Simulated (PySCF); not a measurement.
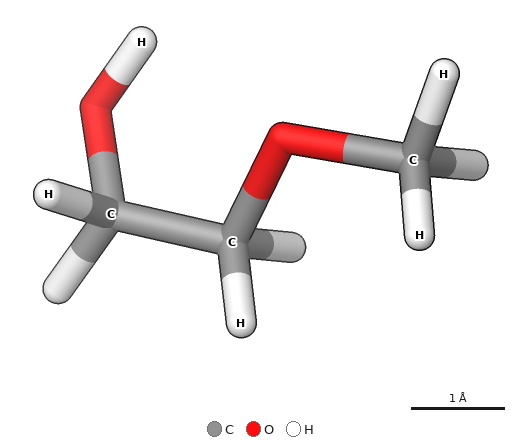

Starting structure of C$_{3}$H$_{8}$O$_{2}$. A stick model, seen at a tilt.

The start comes from MMFF94s. Its atoms were then displaced at random by about 0.03 Å.

Computed with PBE0-D3(BJ)/def2-SVP geometry optimisation, gas phase in PySCF 2.14.0, density-fitted response routines.

```xyz
13

C     1.9449    0.2155    0.5583
O     0.4518    0.2086    0.6658
C    -0.1917   -0.3785   -0.5125
C    -1.5408   -0.3942   -0.2828
O    -2.1366    0.9096   -0.1378
H     2.2967   -0.6962    0.4322
H     2.3168    0.7427    1.4539
H     2.2075    0.9292   -0.3267
H     0.1058    0.2571   -1.3042
H     0.2437   -1.3954   -0.5945
H    -2.1759   -0.8608   -1.1019
H    -1.8783   -0.9588    0.6525
H    -1.6133    1.3690    0.5200
```

Predict the outcome.

Answer. After 8 geometry steps the energy has fallen by 27.9 kcal/mol. The largest move after the best rigid fit is that of H13, 0.19 Å. By element the largest moves are H 0.19 Å, C 0.14 Å, O 0.12 Å. Among the contacts that change: C3–C4 1.369 → 1.511 Å, C1–H6 0.985 → 1.108 Å, C1–O2 1.497 → 1.393 Å, O2–C3 1.465 → 1.402 Å. Bond angles that change, for instance: O5–C4–H12 104.0° → 112.0°, C3–C4–H12 115.7° → 108.6°, H6–C1–H7 115.2° → 108.4°. The run took 22 s on 1 thread of Intel(R) Xeon(R) 6975P-C, on a shared host.

History of the run:

| step | E − E(0), kcal/mol |
| --- | --- |
| 0 | 0.00 |
| 1 | -24.23 |
| 2 | -26.89 |
| 3 | -27.72 |
| 4 | -27.82 |
| 5 | -27.85 |
| 6 | -27.86 |
| 7 | -27.87 |
| 8 | -27.87 |

The structure at the end:

```xyz
13

C     1.8431    0.3143    0.5437
O     0.4626    0.1585    0.6502
C    -0.1361   -0.4293   -0.4728
C    -1.6304   -0.3592   -0.2564
O    -2.0478    0.9613   -0.0749
H     2.3613   -0.6586    0.4298
H     2.2035    0.7935    1.4647
H     2.1224    0.9508   -0.3191
H     0.1366    0.1315   -1.3902
H     0.1987   -1.4789   -0.6046
H    -2.1518   -0.7691   -1.1360
H    -1.8923   -1.0000    0.6109
H    -1.4391    1.3332    0.5767
```

After the run, drawn alike:

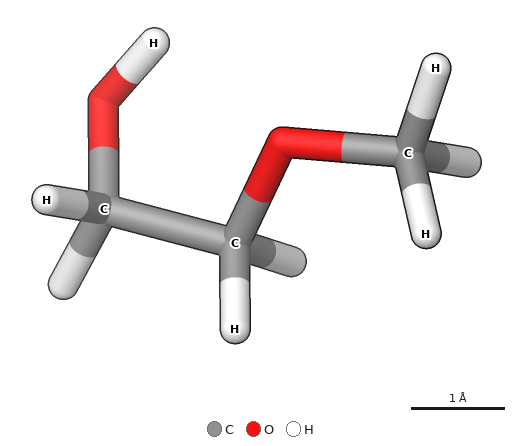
